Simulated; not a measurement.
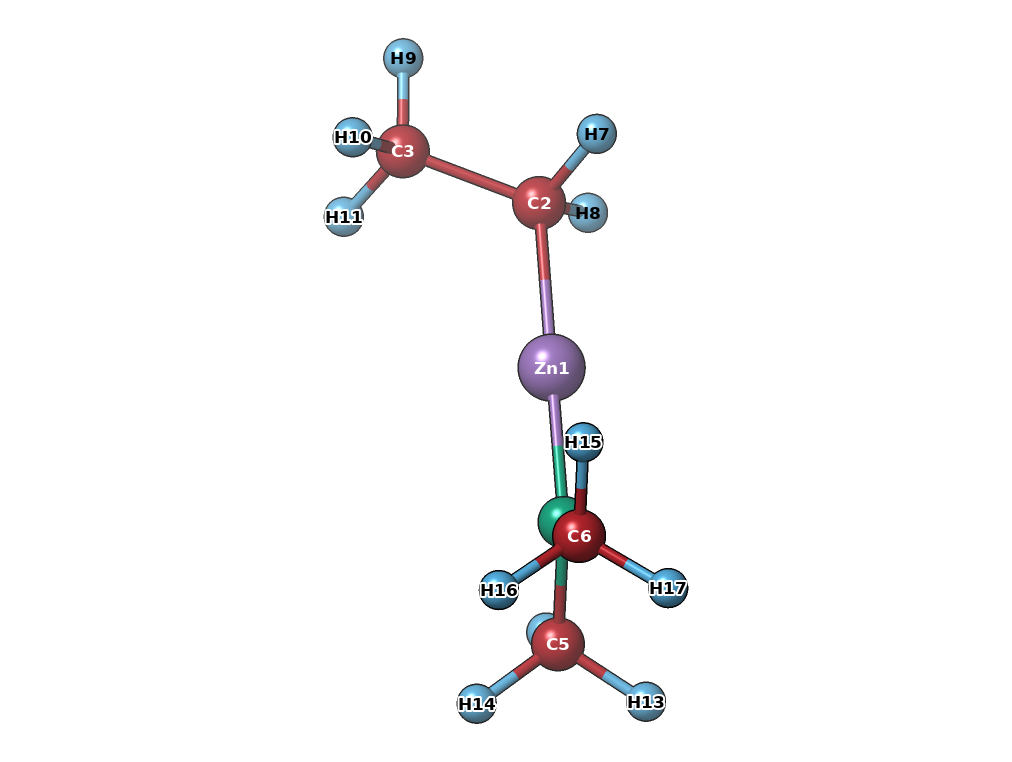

N4 lies behind C6. The molecule seen nearly along the C6–N4 bond, C6 in front. Distant atoms are faded towards the background colour. The geometry was computed by an optimisation with PBE0-D4/def2-TZVP.

Q: What is the torsion angle H15–C6–N4–Zn1? The sign is positive where the front bond must turn clockwise to cover the back bond.

A: −1°, synperiplanar (eclipsed).

Timing: the PBE0-D4/def2-TZVP relaxation behind this (17 atoms in its input) took 7 s (wall time) on one NVIDIA H100 GPU, with 11 threads of AMD EPYC 7R13. The host was shared, and the program was a development build.
